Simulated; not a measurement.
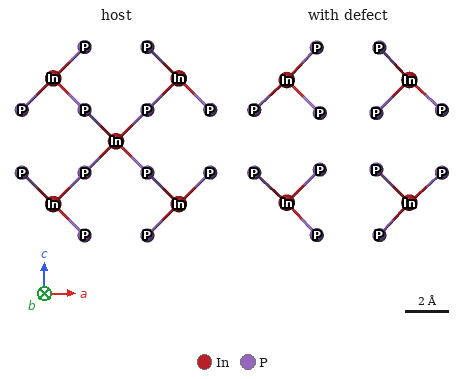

Left: perfect InP. Right: the same region with one point defect, after relaxing the atoms in a supercell of 64 sites. The picture is a ball-and-stick view of the atoms within 5.4 Å of one point, in a slice 3.4 Å thick across the line of sight, seen along the b axis.

Method: DFT, PBEsol, PAW, plane waves. Set-up: plane-wave cutoff 420 eV; k-point mesh 1 × 1 × 1; no spin polarisation. Fermi-Dirac smearing of 0.01 eV. A uniform background neutralises the charged cell. The axes drawn are those of the host's conventional cell.

> Which defect is it?

An indium atom is taken out (a vacancy).

The charge state of the cell is −1.

> What does the relaxation do around it?

Around the empty In site the host had 4 P at 2.55 Å; after relaxation the nearest atoms are 4 P at 2.28 to 2.30 Å. Of the host's atoms, a phosphorus atom moves furthest from its site, by 0.26 Å.

Limits of the set-up: the cell is charged, on a uniform background, and energies carry no finite-size correction.

Cost: the PBEsol relaxation behind this (63 atoms in its input) took 16 s of wall time on one NVIDIA H100 GPU, with 2 threads of AMD EPYC 7R13. The machine was shared, so the time is rough. The program was a development build.
